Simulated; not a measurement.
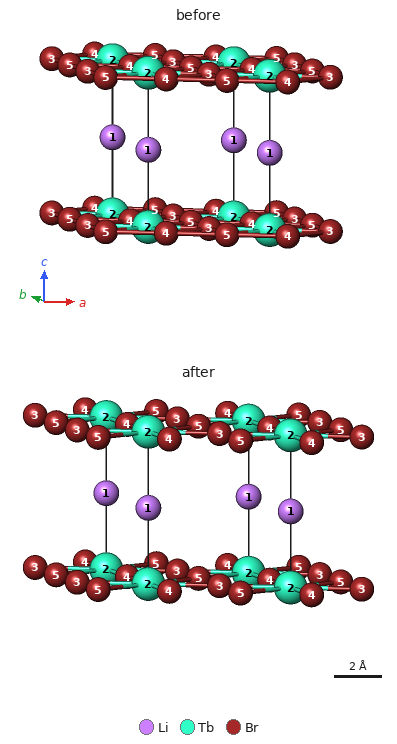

The structure of crystalline LiTbBr3 (a generated structure, set up in P6/mmm) (coarse preliminary run) before (top) and after (bottom) a relaxation, at one scale.

The picture is a ball-and-stick view of the cell of the calculation, seen slightly off an axis.

The calculation used an electronic-structure code, DFT PBE, scalar-relativistic, plane waves, PAW; 4f electrons in the core of a trivalent norm-conserving potential.

Input
```yaml
crystal:
  lattice:
    - [5.34044444, 0.0, 0.0]
    - [-2.67022222, 4.62496055, 0.0]
    - [0.0, 0.0, 6.64296007]
  atoms:
    - { symbol: Li, position: [0.0, 0.0, 0.5] }
    - { symbol: Tb, position: [0.0, 0.0, 0.0] }
    - { symbol: Br, position: [0.5, 0.0, 0.0] }
    - { symbol: Br, position: [0.0, 0.5, 0.0] }
    - { symbol: Br, position: [0.5, 0.5, 0.0] }
basis:
  ecutwfc: 690
kpoints:
  mp_grid: { grid: [6, 6, 4] }
hamiltonian:
  xc: pbe
  pseudopotentials:
    kind: paw
    paw: { Tb: "pseudopotentials/pbe/nc/lanthanide_3plus/Tb.nc.paw" }
scf:
  occupations: { method: gaussian, width: 0.1 }
  lower_state_search: "off"
output:
  forces: true
  stress: true
  eigenvalues: true
relax:
  adjacent_minimum: "off"
  f_tol: 0.04
  max_steps: 70
  cell: { stress_tol: 0.4 }
```

Command:
```bash
dft run input.yaml --threads 1 --pin off --max-ram 2560MiB --backend cpu --events-out ev --progress --plain --runs-dir out
```

**Summarise the run.**

The atoms keep their places relative to the cell (all moves are under 0.005 Å). The drawn cell changes as follows: a = b 5.340 → 6.261 Å (+17.2 %), c 6.643 → 6.554 Å (−1.3 %); the volume changes by +35.6 %. Among the contacts that change: Tb2–Br3 2.670 → 3.131 Å, Br3–Br4 2.670 → 3.131 Å. The space group stays P6/mmm (No. 191). After 4 accepted moves (5 points after the start) the energy has fallen by 774 meV per atom. All forces vanish by symmetry, so only the cell relaxes. Pressure: 18.27 GPa at the start and 0.10 GPa at the end. At 1 point the geometry stayed and the basis and grid were re-selected for the new cell (energy shift of 6.0 meV per atom at most each time).

Limits of the set-up: an odd number of electrons was run without spin polarisation, which fails if the electron would localise; layers or molecules are held without a dispersion correction, so their spacing is unreliable.

Run time: the PBE cell relaxation behind this (5 atoms in its input) took 3 min on one thread of Intel Xeon at 2.5 GHz (Skylake/Cascade Lake), with a peak memory of 0.62 GiB. The host was shared, so the time is rough. The program was a development build.
